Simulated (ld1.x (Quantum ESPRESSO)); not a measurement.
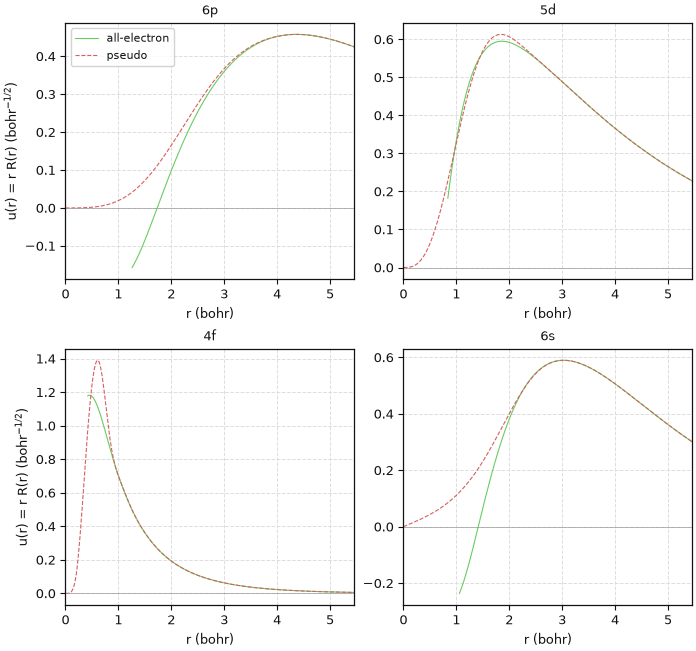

*All-electron valence functions (solid) with their pseudo partners (dashed). The innermost oscillations of some all-electron curves aren't drawn. Reference configuration 4f14 5d1 6s2 6p0.*

- Matching radii: 6p at 4.20 bohr; 5d at 2.75 bohr; 4f at 1.05 bohr; 6s at 3.20 bohr. The curves merge smoothly, so the plot gives these only roughly.
- Nodes of the pseudo-waves: 6p has no node; 5d has no node; 4f has no node; 6s has no node.
- Cutoffs needed: 300 Ry (loose) and over 300 Ry (tight), as the cutoffs, on a coarse ladder, from which the occupation-weighted sum of valence levels, in a spherical-Bessel basis at the reference potential, stays within 10 and 1 mRy of its value at 400 Ry.

**Pseudopotential generation: Lu (part 1 of 2)**

- system: lutetium (Lu, Z = 71), core [Xe], reference valence 4f14 5d1 6s2 6p0, valence charge 17.
- method: RRKJ potential, BLYP, scalar-relativistic, made with ld1.x (Quantum ESPRESSO) 7.5

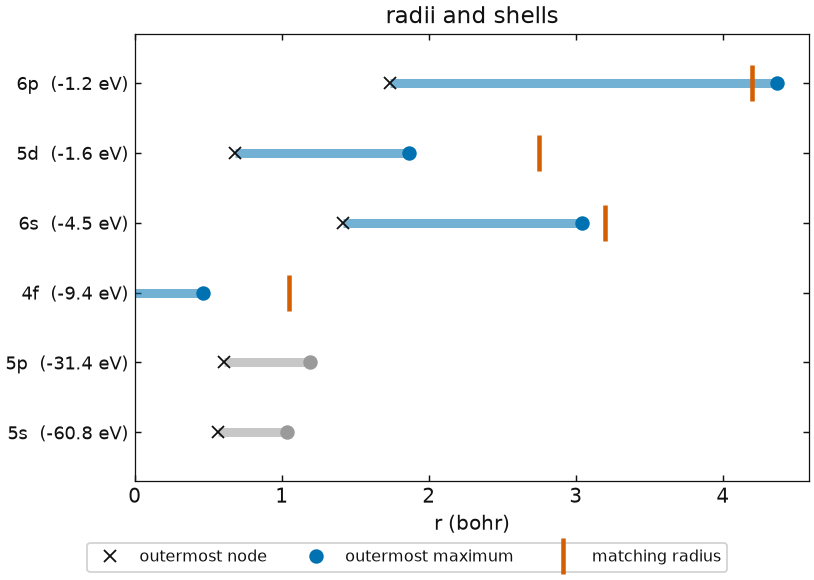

*Outer shells of the all-electron reference atom: each bar runs from the outermost node (or the nucleus) to the outermost maximum of u(r); the tick is the radius chosen for the pseudo-wave. Shells without a tick have no pseudo-wave of their own. Levels, nodes and maxima are from ld1.x, scalar-relativistic.*

- Radii against the shells: 4f: 1.05 bohr, outside the maximum; 6s: 3.20 bohr, outside the maximum; 5d: 2.75 bohr, outside the maximum; 6p: 4.20 bohr, between node and maximum.

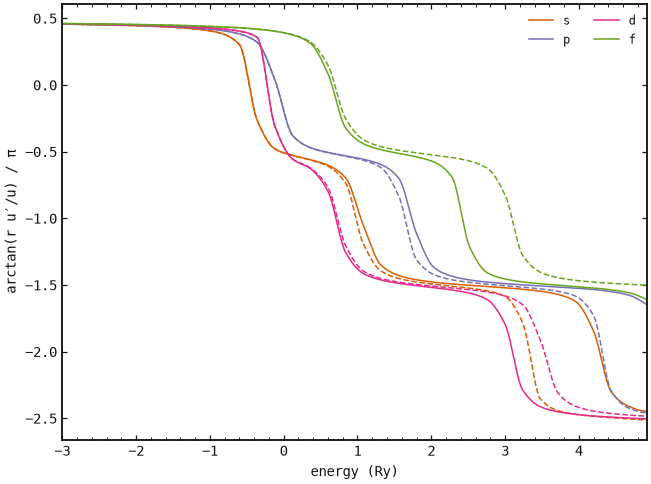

*Unwrapped phase arctan(r u′/u) in units of π against energy, all-electron (solid) and pseudo (dashed); the pseudo phase is matched to the all-electron one at the reference energy. Here u = r R(r).*

- Poles, where the radial function vanishes at the test radius: s: all-electron at -0.0 and 2.5 Ry, pseudo at -0.0, 2.1 and 4.6 Ry; p: all-electron at 0.6 and 3.3 Ry, pseudo at 0.5 and 2.9 Ry; d: all-electron at -0.0, 1.7 and 4.8 Ry, pseudo at -0.0 and 1.9 Ry; f: all-electron at 1.4 and 3.7 Ry, pseudo at 1.7 and 4.9 Ry.
- Ghost states: Going away from the reference energies, the phases part by more than π/2 in: s at about 3.4 Ry (above its reference energy, pseudo phase lower); p at about 4.3 Ry (above its reference energy, pseudo phase lower); d at about 3.1 Ry (above its reference energy, pseudo phase higher); f at about 2.4 Ry (above its reference energy, pseudo phase higher). Such a step is either a state that only one of the two atoms has or an ordinary level shifted in energy. The separate test gives: no ghost state below the valence levels in the p, d, f, s channels.

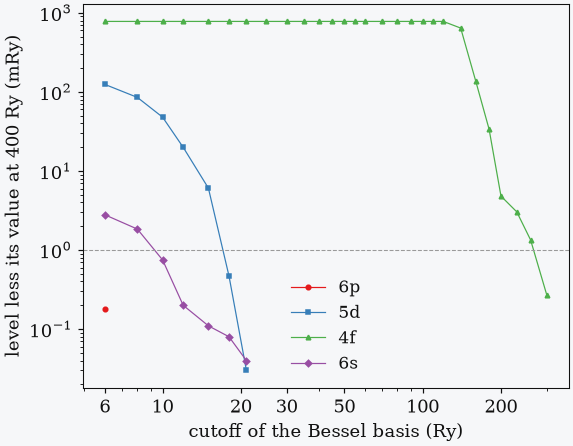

*The pseudo-atom Hamiltonian at the reference potential is diagonalised in spherical Bessel functions (20 bohr box) up to the cutoff. Curves: distance of each valence level from its value at 400 Ry.*

- Hardest occupied shell: 4f: its level needs 300 Ry to come within 1 mRy, against 18 Ry for 5d.
- Cutoffs from which each level stays within 1 mRy: 6p: 6 Ry or less; 5d: 18 Ry; 4f: 300 Ry; 6s: 10 Ry.
- Cutoffs for 10 and 1 mRy in the occupation-weighted sum of levels: 300 Ry and over 300 Ry, on the ladder of cutoffs that was run.

These pictures come from the run below.

**Input file**
```
 &input
   title='Lu', zed=71., rel=1, dft='BLYP', iswitch=3,
   config='[Xe] 4f14 5d1 6s2 6p0',
   nld=4, rlderiv=4.55, eminld=-3.0, emaxld=5.0, deld=0.02
 /
 &inputp
   pseudotype=2, tm=.false., rho0=0.001, lloc=0,
   nlcc=.true., rcore=0.86,
   file_pseudopw='Lu.UPF', file_wfcaegen='ae.wfc', file_wfcncgen='nc.wfc', file_beta='beta', file_chi='chi'
 /
4
6P  2  1   0.00   0.00  4.20  4.20  0.0
5D  3  2   1.00   0.00  2.75  2.75  0.0
4F  4  3  14.00   0.00  1.05  1.05  0.0
6S  1  0   2.00   0.00  3.20  3.20  0.0
 &test
   configts(1)='4f14 5d1 6s2 6p0'
 /
```

**Input of the test run**
```
 &input
   title='Lu', zed=71., rel=1, dft='BLYP', iswitch=2,
   config='[Xe] 4f14 5d1 6s2 6p0'
 /
 &test
   file_pseudo='Lu.UPF', nconf=8,
   configts(1)='4f14 5d1 6s2 6p0',
   configts(2)='4f14 5d1 6s1 6p0',
   configts(3)='4f14 5d1 6s0 6p0',
   configts(4)='4f14 5d0 6s0 6p0',
   configts(5)='4f14 5d0 6s2 6p1',
   configts(6)='4f13 5d2 6s2 6p0',
   configts(7)='4f14 5d2 6s1 6p0',
   configts(8)='4f13 5d0 6s0 6p0'
 /
```

Launched with:
```bash
ld1.x < Lu.in > Lu.out
```

**The program's output**
```
     Program LD1 v.7.5
     --------------------------- All-electron run ----------------------------

     Lu
     scalar relativistic calculation

     atomic number is 71.00
     dft =BLYP   lsd =0 sic =0 latt =0  beta=0.20 tr2=1.0E-14
     Exchange-correlation= BLYP
                           (   1   3   1   3   0   0   0)
     mesh =1271 r(mesh) = 100.71756 a.u. xmin = -7.00 dx = 0.01250
     1 Ry =  13.60569312 eV, c = 137.03599908

     n l     nl                  e(Ry)          e(Ha)          e(eV)
     1 0     1S 1( 2.00)     -4649.0234     -2324.5117    -63253.1861
     2 0     2S 1( 2.00)      -791.3648      -395.6824    -10767.0662
     2 1     2P 1( 6.00)      -696.1608      -348.0804     -9471.7504
     3 0     3S 1( 2.00)      -179.3135       -89.6568     -2439.6850
     3 1     3P 1( 6.00)      -150.7518       -75.3759     -2051.0830
     4 0     4S 1( 2.00)       -35.6687       -17.8343      -485.2970
     4 1     4P 1( 6.00)       -26.2980       -13.1490      -357.8025
     3 2     3D 1(10.00)      -116.4766       -58.2383     -1584.7442
     5 0     5S 1( 2.00)        -4.4712        -2.2356       -60.8335
     5 1     5P 1( 6.00)        -2.3106        -1.1553       -31.4375
     4 2     4D 1(10.00)       -14.0825        -7.0412      -191.6018
     4 3     4F 1(14.00)        -0.6886        -0.3443        -9.3692
     5 2     5D 1( 1.00)        -0.1194        -0.0597        -1.6247
     6 0     6S 1( 2.00)        -0.3331        -0.1665        -4.5318
     6 1     6P 1( 0.00)        -0.0894        -0.0447        -1.2157

     final scf error:  1.6E-15 reached in  40 iterations

     Etot =  -29128.506609 Ry,  -14564.253305 Ha, -396313.522054 eV

     Ekin =   31834.160504 Ry,   15917.080252 Ha,  433125.818651 eV
     Encl =  -71783.833272 Ry,  -35891.916636 Ha, -976668.806690 eV
     Eh   =   11423.230754 Ry,    5711.615377 Ha,  155420.972110 eV
     Exc  =    -602.064595 Ry,    -301.032298 Ha,   -8191.506125 eV

     normalization and overlap integrals

     s(1S/1S) =  1.000000  <r> =   0.0193  <r2> =    0.0005  r(max) =   0.0121
     s(2S/2S) =  1.000000  <r> =   0.0818  <r2> =    0.0079  r(max) =   0.0689
     s(2P/2P) =  1.000000  <r> =   0.0729  <r2> =    0.0065  r(max) =   0.0564
     s(3S/3S) =  1.000000  <r> =   0.2126  <r2> =    0.0517  r(max) =   0.1969
     s(3P/3P) =  1.000000  <r> =   0.2123  <r2> =    0.0523  r(max) =   0.1920
     s(4S/4S) =  1.000000  <r> =   0.4779  <r2> =    0.2579  r(max) =   0.4437
     s(4P/4P) =  1.000000  <r> =   0.5078  <r2> =    0.2935  r(max) =   0.4664
     s(3D/3D) =  1.000000  <r> =   0.1925  <r2> =    0.0434  r(max) =   0.1572
     s(5S/5S) =  1.000000  <r> =   1.1711  <r2> =    1.5457  r(max) =   1.0380
     s(5P/5P) =  1.000000  <r> =   1.3965  <r2> =    2.2252  r(max) =   1.1910
     s(4D/4D) =  1.000000  <r> =   0.5475  <r2> =    0.3481  r(max) =   0.4782
     s(4F/4F) =  1.000000  <r> =   0.7253  <r2> =    0.7032  r(max) =   0.4664
     s(5D/5D) =  1.000000  <r> =   2.9373  <r2> =   11.1651  r(max) =   1.8679
     s(6S/6S) =  1.000000  <r> =   3.6354  <r2> =   15.1282  r(max) =   3.0414
     s(6P/6P) =  1.000000  <r> =   5.5468  <r2> =   36.1418  r(max) =   4.3702

     ------------------------ End of All-electron run ------------------------

     --------------------- Generating NC pseudopotential ---------------------

      Generating local pot.: lloc=0, matching radius rcloc =   3.2000

      Computing core charge for nlcc:

       r > 0.86 : true rho core
       r < 0.86 : rho core = a sin(br)/r    a=  21.28  b=   2.81

      Integrated core pseudo-charge :  14.73

      Wfc   6P  rcut= 4.209  Estimated cut-off energy=        9.77 Ry
      This function has    0 nodes for 0 < r <    4.209

      Wfc   5D  rcut= 2.752  Estimated cut-off energy=       30.67 Ry
      This function has    0 nodes for 0 < r <    2.752

      Wfc   4F  rcut= 1.038  Estimated cut-off energy=      275.66 Ry
      This function has    0 nodes for 0 < r <    1.038

     ------------------- End of pseudopotential generation -------------------

     --------------------------- All-electron run ----------------------------

     Lu
     scalar relativistic calculation

     atomic number is 71.00
     dft =BLYP   lsd =0 sic =0 latt =0  beta=0.20 tr2=1.0E-14
     Exchange-correlation= BLYP
                           (   1   3   1   3   0   0   0)
     mesh =1271 r(mesh) = 100.71756 a.u. xmin = -7.00 dx = 0.01250
     1 Ry =  13.60569312 eV, c = 137.03599908

     n l     nl                  e(Ry)          e(Ha)          e(eV)
     1 0     1S 1( 2.00)     -4649.0234     -2324.5117    -63253.1861
     2 0     2S 1( 2.00)      -791.3648      -395.6824    -10767.0662
     2 1     2P 1( 6.00)      -696.1608      -348.0804     -9471.7504
     3 0     3S 1( 2.00)      -179.3135       -89.6568     -2439.6850
     3 1     3P 1( 6.00)      -150.7518       -75.3759     -2051.0830
     4 0     4S 1( 2.00)       -35.6687       -17.8343      -485.2970
     4 1     4P 1( 6.00)       -26.2980       -13.1490      -357.8025
     3 2     3D 1(10.00)      -116.4766       -58.2383     -1584.7442
     5 0     5S 1( 2.00)        -4.4712        -2.2356       -60.8335
     5 1     5P 1( 6.00)        -2.3106        -1.1553       -31.4375
     4 2     4D 1(10.00)       -14.0825        -7.0412      -191.6018
     4 3     4F 1(14.00)        -0.6886        -0.3443        -9.3692
     5 2     5D 1( 1.00)        -0.1194        -0.0597        -1.6247
     6 0     6S 1( 2.00)        -0.3331        -0.1665        -4.5318
     6 1     6P 1( 0.00)        -0.0894        -0.0447        -1.2157

     final scf error:  1.6E-15 reached in  40 iterations

     Etot =  -29128.506609 Ry,  -14564.253305 Ha, -396313.522054 eV

     Ekin =   31834.160504 Ry,   15917.080252 Ha,  433125.818651 eV
     Encl =  -71783.833272 Ry,  -35891.916636 Ha, -976668.806690 eV
     Eh   =   11423.230754 Ry,    5711.615377 Ha,  155420.972110 eV
     Exc  =    -602.064595 Ry,    -301.032298 Ha,   -8191.506125 eV

     normalization and overlap integrals

     s(1S/1S) =  1.000000  <r> =   0.0193  <r2> =    0.0005  r(max) =   0.0121
     s(2S/2S) =  1.000000  <r> =   0.0818  <r2> =    0.0079  r(max) =   0.0689
     s(2P/2P) =  1.000000  <r> =   0.0729  <r2> =    0.0065  r(max) =   0.0564
     s(3S/3S) =  1.000000  <r> =   0.2126  <r2> =    0.0517  r(max) =   0.1969
     s(3P/3P) =  1.000000  <r> =   0.2123  <r2> =    0.0523  r(max) =   0.1920
     s(4S/4S) =  1.000000  <r> =   0.4779  <r2> =    0.2579  r(max) =   0.4437
     s(4P/4P) =  1.000000  <r> =   0.5078  <r2> =    0.2935  r(max) =   0.4664
     s(3D/3D) =  1.000000  <r> =   0.1925  <r2> =    0.0434  r(max) =   0.1572
     s(5S/5S) =  1.000000  <r> =   1.1711  <r2> =    1.5457  r(max) =   1.0380
     s(5P/5P) =  1.000000  <r> =   1.3965  <r2> =    2.2252  r(max) =   1.1910
     s(4D/4D) =  1.000000  <r> =   0.5475  <r2> =    0.3481  r(max) =   0.4782
     s(4F/4F) =  1.000000  <r> =   0.7253  <r2> =    0.7032  r(max) =   0.4664
     s(5D/5D) =  1.000000  <r> =   2.9373  <r2> =   11.1651  r(max) =   1.8679
     s(6S/6S) =  1.000000  <r> =   3.6354  <r2> =   15.1282  r(max) =   3.0414
     s(6P/6P) =  1.000000  <r> =   5.5468  <r2> =   36.1418  r(max) =   4.3702

     ------------------------ End of All-electron run ------------------------

     Computing logarithmic derivative in   4.56578
     Computing logarithmic derivative in   4.56578
     Computing the partial wave expansion
       no projector for channel:   0
     R is outside the sphere for l=    1 j= 0.00
     R is outside the sphere for l=    2 j= 0.00
     R is outside the sphere for l=    3 j= 0.00

     ---------------------- Testing the pseudopotential ----------------------

     Lu
     scalar relativistic calculation

     atomic number is 71.00   valence charge is 17.00
     dft =BLYP   lsd =0 sic =0 latt =0  beta=0.20 tr2=1.0E-14
     mesh =1271 r(mesh) = 100.71756 xmin = -7.00 dx = 0.01250

     n l     nl             e AE (Ry)        e PS (Ry)    De AE-PS (Ry)
     4 3     4F   1(14.00)       -0.68862       -0.68862        0.00000
     3 2     5D   1( 1.00)       -0.11941       -0.11941        0.00000
     1 0     6S   1( 2.00)       -0.33308       -0.33308        0.00000
     2 1     6P   1( 0.00)       -0.08935       -0.08935        0.00000

     eps = 6.6E-15  iter = 10

     Etot =  -29128.506609 Ry,  -14564.253305 Ha, -396313.522054 eV
     Etotps =  -295.059962 Ry,    -147.529981 Ha,   -4014.495295 eV

     Ekin =     535.522358 Ry,     267.761179 Ha,    7286.152861 eV
     Encl =    -459.630961 Ry,    -229.815481 Ha,   -6253.597810 eV
     Ehrt =     266.029030 Ry,     133.014515 Ha,    3619.509338 eV
     Ecxc =     -69.305393 Ry,     -34.652697 Ha,    -942.947910 eV
     (Ecc =     -24.296062 Ry,     -12.148031 Ha,    -330.564759 eV)
     Epseu=    -567.674995 Ry,    -283.837497 Ha,   -7723.611775 eV

     ---------------------- End of pseudopotential test ----------------------
```

**Output of the test run (extracts)**
```
     ---------------------- Testing the pseudopotential ----------------------

     Lu
     scalar relativistic calculation

     atomic number is 71.00   valence charge is 17.00
     dft =BLYP   lsd =0 sic =0 latt =0  beta=0.20 tr2=1.0E-14
     mesh =1271 r(mesh) = 100.71756 xmin = -7.00 dx = 0.01250

     n l     nl             e AE (Ry)        e PS (Ry)    De AE-PS (Ry)
     4 3     4F   1(14.00)       -0.68862       -0.06198       -0.62665  !
     3 2     5D   1( 1.00)       -0.11941       -0.03393       -0.08548  !
     1 0     6S   1( 2.00)       -0.33308       -0.00000       -0.33308  !
     2 1     6P   1( 0.00)       -0.08935       -0.08935        0.00000

     eps = 7.3E-01  iter =201

     Etot =  -29128.506609 Ry,  -14564.253305 Ha, -396313.522054 eV
     Etotps =   -31.874356 Ry,     -15.937178 Ha,    -433.672704 eV

     Ekin =      59.379999 Ry,      29.690000 Ha,     807.906050 eV
     Encl =     -67.398232 Ry,     -33.699116 Ha,    -916.999663 eV
     Ehrt =       7.306209 Ry,       3.653104 Ha,      99.406035 eV
     Ecxc =     -31.162332 Ry,     -15.581166 Ha,    -423.985126 eV
     (Ecc =     -24.296062 Ry,     -12.148031 Ha,    -330.564759 eV)

     ---------------------- End of pseudopotential test ----------------------

     ---------------------- Testing the pseudopotential ----------------------

     Lu
     scalar relativistic calculation

     atomic number is 71.00   valence charge is 17.00
     dft =BLYP   lsd =0 sic =0 latt =0  beta=0.20 tr2=1.0E-14
     mesh =1271 r(mesh) = 100.71756 xmin = -7.00 dx = 0.01250

     n l     nl             e AE (Ry)        e PS (Ry)    De AE-PS (Ry)
     4 3     4F   1(14.00)       -1.18591       -0.00185       -1.18406  !
     3 2     5D   1( 1.00)       -0.57536       -0.00932       -0.56604  !
     1 0     6S   1( 1.00)       -0.75233       -0.00000       -0.75233  !
     2 1     6P   1( 0.00)       -0.44143       -0.44143        0.00000

     eps = 6.8E-01  iter =201

     Etot =  -29127.969708 Ry,  -14563.984854 Ha, -396306.217149 eV
     Etotps =   -26.015780 Ry,     -13.007890 Ha,    -353.962717 eV
     dEtot_ae =       0.536901 Ry
     dEtot_ps =       5.858576 Ry,   Delta E=      -5.321675 Ry

     Ekin =      33.907339 Ry,      16.953670 Ha,     461.332853 eV
     Encl =     -34.194351 Ry,     -17.097176 Ha,    -465.237852 eV
     Ehrt =       1.911811 Ry,       0.955906 Ha,      26.011518 eV
     Ecxc =     -27.640579 Ry,     -13.820289 Ha,    -376.069235 eV
     (Ecc =     -24.296062 Ry,     -12.148031 Ha,    -330.564759 eV)

     ---------------------- End of pseudopotential test ----------------------

     ---------------------- Testing the pseudopotential ----------------------

     Lu
     scalar relativistic calculation

     atomic number is 71.00   valence charge is 17.00
     dft =BLYP   lsd =0 sic =0 latt =0  beta=0.20 tr2=1.0E-14
     mesh =1271 r(mesh) = 100.71756 xmin = -7.00 dx = 0.01250

     n l     nl             e AE (Ry)        e PS (Ry)    De AE-PS (Ry)
     4 3     4F   1(14.00)       -1.77681       -1.43279       -0.34402  !
     3 2     5D   1( 1.00)       -1.11053       -1.57236        0.46183  !
     1 0     6S   1( 0.00)       -1.22577       -1.22577        0.00000
     2 1     6P   1( 0.00)       -0.84887       -0.84887        0.00000

     eps = 2.5E-18  iter = 18

     Etot =  -29126.984735 Ry,  -14563.492368 Ha, -396292.815906 eV
     Etotps =   -45.927475 Ry,     -22.963738 Ha,    -624.875133 eV
     dEtot_ae =       1.521874 Ry
     dEtot_ps =     -14.053119 Ry,   Delta E=      15.574993 Ry

     Ekin =     -21.631414 Ry,     -10.815707 Ha,    -294.310375 eV
     Encl =       0.000000 Ry,       0.000000 Ha,       0.000000 eV
     Ehrt =       0.000000 Ry,       0.000000 Ha,       0.000000 eV
     Ecxc =     -24.296062 Ry,     -12.148031 Ha,    -330.564759 eV
     (Ecc =     -24.296062 Ry,     -12.148031 Ha,    -330.564759 eV)

     ---------------------- End of pseudopotential test ----------------------
```

(Continued in part 2.) Outcome of the run: generated.

Time and hardware: the calculation behind this took 8.6 s (wall time) on one thread (processor not recorded).
